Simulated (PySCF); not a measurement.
# C₅H₁₃NSi: a tour of settings

Which settings matter for C₅H₁₃NSi (`CC[Si@@H]1CCCN1`), and how do bad ones show?

The runs use PySCF 2.14.0, with density-fitted response routines of our own; the level of theory stands in each step. All values are computed, except where a source is named. Atoms are numbered from 0 throughout.

## Step 1: Starting geometry

20 atoms, charge 0, multiplicity 1; geometry from: GFN2-xTB.

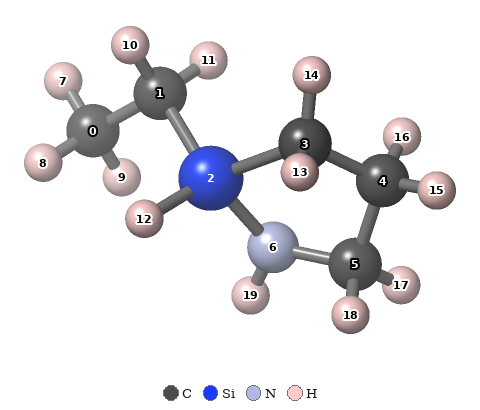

As it starts; carbon dark grey, silicon blue, nitrogen light blue, hydrogen pink, atoms numbered; sticks join atoms by distance.

## Step 2: TDDFT and polarisability: PBE0/def2-SVPD

The job: settings as JSON, then the geometry in Å.

```
{"job": {"kind": "uv", "xc": "PBE0", "basis": "def2-SVPD", "nstates": 6, "ntriplets": 5, "tda": true, "max_iter": 2, "scf": {"max_cycle": 96}}, "charge": 0, "multiplicity": 1}
C      2.911488    -0.130338    -0.729240
C      1.748710    -0.827978    -0.036400
Si     0.307445     0.358346     0.307422
C     -1.297123    -0.408622     0.983262
C     -2.232997    -0.415205    -0.223457
C     -1.904951     0.808601    -1.072284
N     -0.458051     0.857722    -1.150643
H      3.741475    -0.815894    -0.894100
H      3.271348     0.700057    -0.126502
H      2.597675     0.262617    -1.692893
H      2.100767    -1.248004     0.905869
H      1.421698    -1.667880    -0.650445
H      0.766623     1.449529     1.192132
H     -1.709328     0.226649     1.765452
H     -1.195517    -1.406653     1.401080
H     -3.284259    -0.416166     0.068449
H     -2.041094    -1.307609    -0.820348
H     -2.331291     0.722598    -2.076332
H     -2.317684     1.712884    -0.602509
H     -0.100083     1.556024    -1.780638
```

Method: TDA PBE0/def2-SVPD, vertical, gas phase, core orbitals frozen in the response.

Command:

```console
OMP_NUM_THREADS=1 python probes_run.py task.json out
```

The driver reads the jobs from task.json and runs them one after another.

Output:

```text
final grid: 148800 points
cycle   1  E = -541.8808237005  dE =  6.103e-01  |g| = 5.202e-01  |ddm| = 6.047e+00
cycle   2  E = -541.8389023808  dE =  4.192e-02  |g| = 6.716e-01  |ddm| = 1.918e+00
cycle   3  E = -541.9506817494  dE = -1.118e-01  |g| = 6.673e-02  |ddm| = 1.143e+00
cycle   4  E = -541.9514890722  dE = -8.073e-04  |g| = 3.332e-02  |ddm| = 1.595e-01
cycle   5  E = -541.9517523074  dE = -2.632e-04  |g| = 5.074e-03  |ddm| = 5.659e-02
cycle   6  E = -541.9517582123  dE = -5.905e-06  |g| = 1.377e-03  |ddm| = 1.702e-02
cycle   7  E = -541.9517586891  dE = -4.768e-07  |g| = 2.774e-04  |ddm| = 2.807e-03
cycle   8  E = -541.9517587079  dE = -1.881e-08  |g| = 7.754e-05  |ddm| = 6.700e-04
cycle   9  E = -541.9517587095  dE = -1.580e-09  |g| = 2.133e-05  |ddm| = 1.875e-04
cycle  10  E = -541.9517587096  dE = -1.157e-10  |g| = 5.382e-06  |ddm| = 6.803e-05
converged SCF energy = -541.9517587096

Static polarisability (au): isotropic 91.292, principal 80.960 85.986 106.931

Singlet excitations
state   eV       nm        f      main configurations
  1   5.8833    210.7   0.00298   H->L 0.92
  2   6.2832    197.3   0.01594   H->L+1 0.96
  3   6.6691    185.9   0.05369   H->L+2 0.91
  4   6.9156    179.3   0.02561   H->L+3 0.95
  5   7.1492    173.4   0.00726   H->L+4 0.74, H->L+5 0.14
  6   7.3745    168.1   0.03649   H->L+5 0.65, H->L+4 0.20, H->L+6 0.10

Triplet excitations (Tamm-Dancoff, eV): 5.6315 6.1057 6.4129 6.7891 7.0272
```

Wall time 80 s (1 thread of Arm Neoverse N1, shared host); peak memory 0.97 GiB.

Diagnosis: The SCF converged, but the response equations did not within 2 iterations. Cure: allow more iterations. Numbers from the part that failed are no properties of the molecule.

## Step 3: TDDFT and polarisability: M06-2X/ANO-RCC-VDZP

The job: settings as JSON, then the geometry in Å.

```
{"job": {"kind": "uv", "xc": "M06-2X", "basis": "ANO-RCC-VDZP", "nstates": 1, "ntriplets": 5, "tda": false, "scf": {"level_shift": 0.9, "max_cycle": 55}}, "charge": 0, "multiplicity": 1}
C      3.202637    -0.143372    -0.802164
C      1.923581    -0.910776    -0.040040
Si     0.338190     0.394181     0.338164
C     -1.426835    -0.449484     1.081588
C     -2.456297    -0.456726    -0.245803
C     -2.095446     0.889461    -1.179512
N     -0.503856     0.943494    -1.265707
H      4.115623    -0.897483    -0.983510
H      3.598483     0.770063    -0.139152
H      2.857443     0.288879    -1.862182
H      2.310844    -1.372804     0.996456
H      1.563868    -1.834668    -0.715490
H      0.843285     1.594482     1.311345
H     -1.880261     0.249314     1.941997
H     -1.315069    -1.547318     1.541188
H     -3.612685    -0.457783     0.075294
H     -2.245203    -1.438370    -0.902383
H     -2.564420     0.794858    -2.283965
H     -2.549452     1.884172    -0.662760
H     -0.110091     1.711626    -1.958702
```

Method: M06-2X/ANO-RCC-VDZP.

Output:

```text
NotImplementedError: meta-GGA kernel
```

Run time: 2 min. Hardware: 1 thread of Arm Neoverse N1, shared host; peak memory 0.94 GiB.

Diagnosis: This response code has no terms for the kinetic-energy density, so it refuses meta-GGA functionals here. Besides, the coordinates were scaled in this input. Cure: take a GGA or a hybrid, or another code, and undo the other change.

## Step 4: Shielding tensors: PBE0/pcSseg-1

The job: settings as JSON, then the geometry in Å.

```
{"job": {"kind": "nmr", "xc": "PBE0", "basis": "pcSseg-1", "pop": true, "scf": {"level_shift": 0.1}}, "charge": 0, "multiplicity": 1}
C      2.911488    -0.130338    -0.729240
C      1.748710    -0.827978    -0.036400
Si     0.307445     0.358346     0.307422
C     -1.297123    -0.408622     0.983262
C     -2.232997    -0.415205    -0.223457
C     -1.904951     0.808601    -1.072284
N     -0.458051     0.857722    -1.150643
H      3.741475    -0.815894    -0.894100
H      3.271348     0.700057    -0.126502
H      2.597675     0.262617    -1.692893
H      2.100767    -1.248004     0.905869
H      1.421698    -1.667880    -0.650445
H      0.766623     1.449529     1.192132
H     -1.709328     0.226649     1.765452
H     -1.195517    -1.406653     1.401080
H     -3.284259    -0.416166     0.068449
H     -2.041094    -1.307609    -0.820348
H     -2.331291     0.722598    -2.076332
H     -2.317684     1.712884    -0.602509
H     -0.100083     1.556024    -1.780638
```

Method: GIAO PBE0/pcSseg-1 NMR shielding, non-relativistic, gas phase.

Output:

```text
final grid: 148800 points
cycle   1  E = -542.1088822497  dE =  6.490e-01  |g| = 4.634e-01  |ddm| = 3.837e+00
cycle   2  E = -542.1144457629  dE = -5.564e-03  |g| = 4.667e-01  |ddm| = 7.976e-01
cycle   3  E = -542.1617835441  dE = -4.734e-02  |g| = 4.688e-02  |ddm| = 3.249e-01
cycle   4  E = -542.1622599665  dE = -4.764e-04  |g| = 2.524e-02  |ddm| = 6.136e-02
cycle   5  E = -542.1624012959  dE = -1.413e-04  |g| = 3.155e-03  |ddm| = 1.913e-02
cycle   6  E = -542.1624034424  dE = -2.147e-06  |g| = 1.061e-03  |ddm| = 4.033e-03
cycle   7  E = -542.1624036991  dE = -2.567e-07  |g| = 3.183e-04  |ddm| = 1.171e-03
cycle   8  E = -542.1624037230  dE = -2.383e-08  |g| = 5.010e-05  |ddm| = 3.495e-04
cycle   9  E = -542.1624037238  dE = -8.489e-10  |g| = 1.968e-05  |ddm| = 1.153e-04
level shift removed, Fock matrix diagonalised once more
converged SCF energy = -542.1624037238

GIAO shielding tensors (ppm)
atom      isotropic    diamagn.    paramagn.     s11        s22        s33       span
  0 C      177.294     245.729     -68.435    170.324    173.731    187.828     17.504
  1 C      174.264     254.627     -80.364    167.456    176.238    179.098     11.642
  2 Si     353.133     881.439    -528.306    313.592    362.999    382.809     69.218
  3 C      175.602     254.055     -78.453    163.004    172.943    190.860     27.856
  4 C      158.343     247.887     -89.544    143.260    159.530    172.239     28.978
  5 C      136.600     243.194    -106.594    113.757    134.528    161.514     47.756
  6 N      232.747     323.540     -90.794    202.054    226.594    269.593     67.538
  7 H       30.283      27.269       3.014     24.956     27.610     38.283     13.327
  8 H       30.759      29.198       1.561     26.355     28.871     37.052     10.697
  9 H       30.739      30.150       0.589     25.557     30.487     36.174     10.618
 10 H       31.317      32.232      -0.914     25.970     30.402     37.579     11.609
 11 H       31.106      33.307      -2.201     26.498     30.435     36.386      9.888
 12 H       26.858      30.828      -3.969     23.236     24.784     32.554      9.318
 13 H       30.957      31.830      -0.873     26.002     28.276     38.592     12.590
 14 H       30.911      32.301      -1.390     26.773     28.028     37.932     11.159
 15 H       29.785      29.024       0.761     24.661     27.313     37.380     12.718
 16 H       30.092      31.105      -1.013     25.703     27.513     37.061     11.358
 17 H       28.382      28.294       0.088     23.138     26.613     35.396     12.258
 18 H       28.715      29.167      -0.452     23.372     26.613     36.159     12.787
 19 H       31.153      33.326      -2.172     21.668     29.456     42.335     20.667
```

It took 61 s on 1 thread of Arm Neoverse N1, shared host; peak memory 1.1 GiB.

The references, computed at this level on geometries of the same kind, shield at (ppm): ¹H TMS 31.72, ¹³C TMS 186.9, ²⁹Si TMS 349.2, ¹⁵N NH3 267.7. Their shielding less the atom's gives the shift. The references are single molecules in the gas phase, so shifts against H2O, NH3, PH3, H3PO4 or CFCl3 are not on the usual liquid scales and can be off by tens of ppm. Atoms listed in one row are averaged.

```csv
atoms,environment,σ (ppm),δ (ppm),δ scaled to CDCl3
C5,sp3 CH2 bonded to N,136.6,50.3,47.2
C4,sp3 CH2 in a ring,158.3,28.6,26.0
C1,sp3 CH2 bonded to Si,174.3,12.7,10.4
C3,sp3 CH2 bonded to Si,175.6,11.3,9.1
C0,methyl carbon,177.3,9.6,7.5
H12,"hydrogen on a silicon bonded to 2 C, N, in a 5-membered ring",26.86,4.86,–
H17,hydrogen on an sp3 CH2 bonded to N,28.38,3.33,3.25
H18,hydrogen on an sp3 CH2 bonded to N,28.71,3.00,2.94
H15,hydrogen on an sp3 CH2 in a ring,29.78,1.93,1.93
H16,hydrogen on an sp3 CH2 in a ring,30.09,1.62,1.64
"H7, H8, H9",hydrogen on a methyl carbon,30.59,1.12,1.16
H14,hydrogen on an sp3 CH2 bonded to Si,30.91,0.81,0.87
H13,hydrogen on an sp3 CH2 bonded to Si,30.96,0.76,0.82
H11,hydrogen on an sp3 CH2 bonded to Si,31.11,0.61,0.68
H19,"hydrogen on a nitrogen bonded to C, Si, in a 5-membered ring",31.15,0.56,–
H10,hydrogen on an sp3 CH2 bonded to Si,31.32,0.40,0.48
Si2,"silicon bonded to 2 C, N, H, in a 5-membered ring",353.1,-4.0,–
N6,"nitrogen bonded to C, Si, H, in a 5-membered ring",232.7,35.0,–
```

The scaled column applies a straight-line fit of computed shieldings to shifts measured in CDCl3 (root-mean-square error 0.16 ppm for H, 1.9 ppm for C).

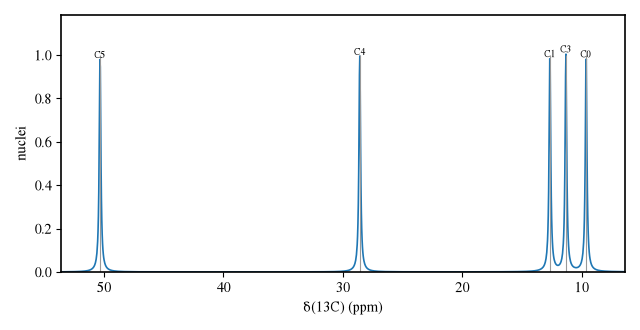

¹³C lines at the computed shifts, without couplings. Lines are broadened to a width of 0.16 ppm (Lorentzian).

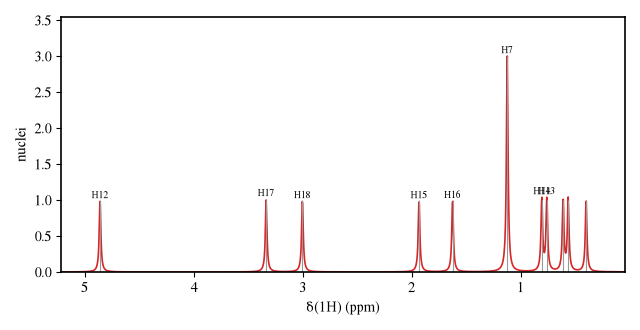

¹H lines at the computed shifts, without couplings. Lines are broadened to a width of 0.02 ppm (Lorentzian).

Charges from the same density, by scheme (e):

| atoms | Mulliken | IAO | Hirshfeld | ESP fit |
| --- | --- | --- | --- | --- |
| C0 | -0.30 | -0.41 | -0.12 | -0.22 |
| C1 | -0.57 | -0.55 | -0.16 | -0.17 |
| Si2 | 0.95 | 1.01 | 0.39 | 0.52 |
| C3 | -0.56 | -0.55 | -0.17 | -0.36 |
| C4 | -0.24 | -0.25 | -0.07 | 0.06 |
| C5 | -0.01 | -0.14 | -0.03 | -0.11 |
| N6 | -0.68 | -0.69 | -0.25 | -0.60 |

Mulliken charges:

C0 -0.30; C1 -0.57; Si2 0.95; C3 -0.56; C4 -0.24; C5 -0.01; N6 -0.68; H7 0.12; H8 0.11; H9 0.11; H10 0.13; H11 0.14; H12 -0.12; H13 0.14; H14 0.14; H15 0.12; H16 0.12; H17 0.11; H18 0.10; H19 0.18

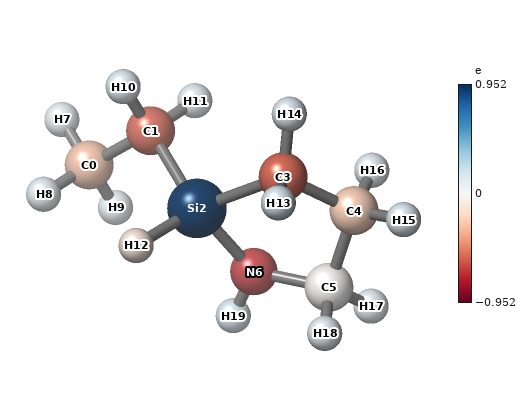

Mulliken charges, as colours on the atoms.

Mayer bond orders: C0–C1 1.06, C1–Si2 0.90, Si2–C3 0.89, C3–C4 1.03, C4–C5 1.03, C5–N6 0.97, N6–Si2 0.99.

Ring of atoms Si2, C3, C4, C5, N6: NICS(0) -6.4, NICS(1) -3.4, NICS(1)zz -3.1 ppm (means of both faces). The ring holds saturated atoms, so no π current runs round it: these values come from its σ bonds, any local π bonds and neighbouring rings, and say nothing of aromaticity.

Orbitals, density, ELF and potential are computed afterwards from the orbital file.

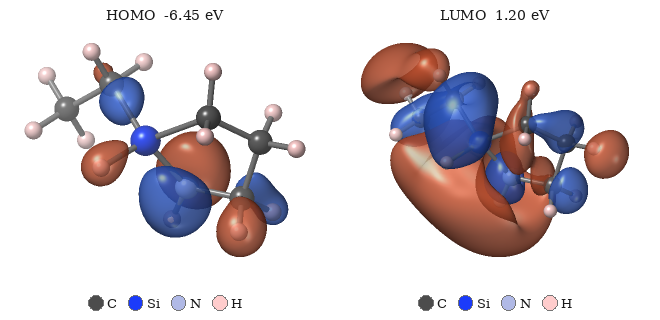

PBE0/pcSseg-1 orbitals near the gap, drawn at the value that encloses 70 % of each; the two colours are the two signs.

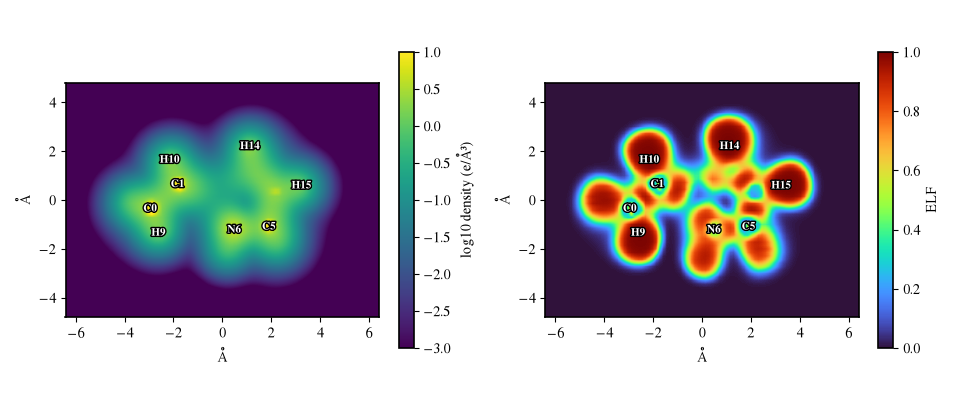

Density (left) and ELF (right) in a plane through or near 8 of the atoms.

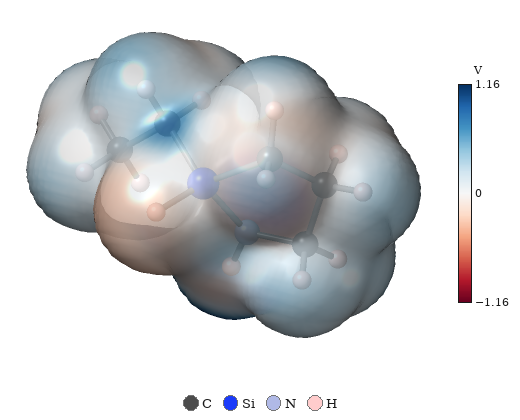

Electrostatic potential on the surface of density 0.002 e/bohr³; red is low, blue high. It runs from -1.08 V near N6 to 1.16 V near H19.

[end of part 1 of 2]
